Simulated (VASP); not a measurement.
# Bands of InAs(110) along high-symmetry lines

InAs(110) as a slab 18 Å thick, with a = 4.337 Å and b = 6.133 Å in the plane. These bands were calculated in VASP with the r²SCAN functional (a plane-wave cutoff of 320 eV and 6 × 4 × 1 k-points). Dots are the computed points. Zero is the top of the valence band.

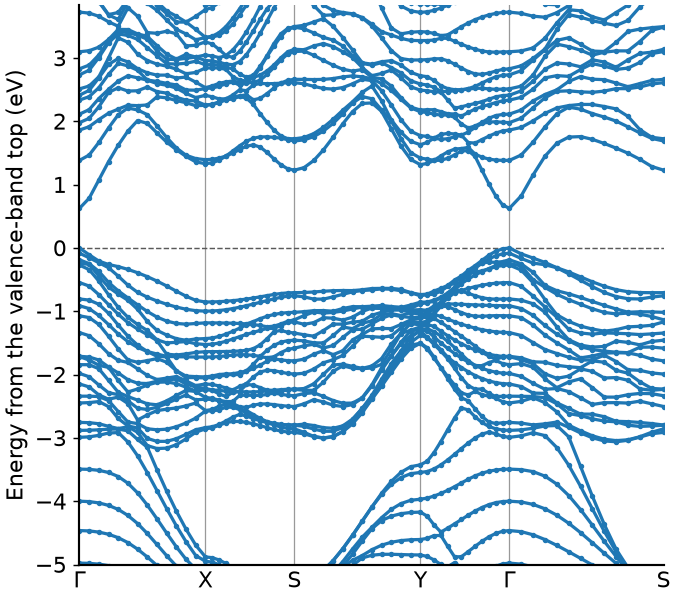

Both band edges lie at Γ on this path. The gap is 0.63 eV and direct on this path, to within 0.01 eV. Its gap isn't that of the bulk: the slab is thin and has surfaces. Spin–orbit coupling is left out.

Run time: 16 min on 4 MPI ranks of Intel Xeon Platinum 8488C (Sapphire Rapids), shared host (VASP, SCF and bands, r2SCAN, InAs, 18 atoms, k-mesh 6×4×1, cutoff 320 eV).
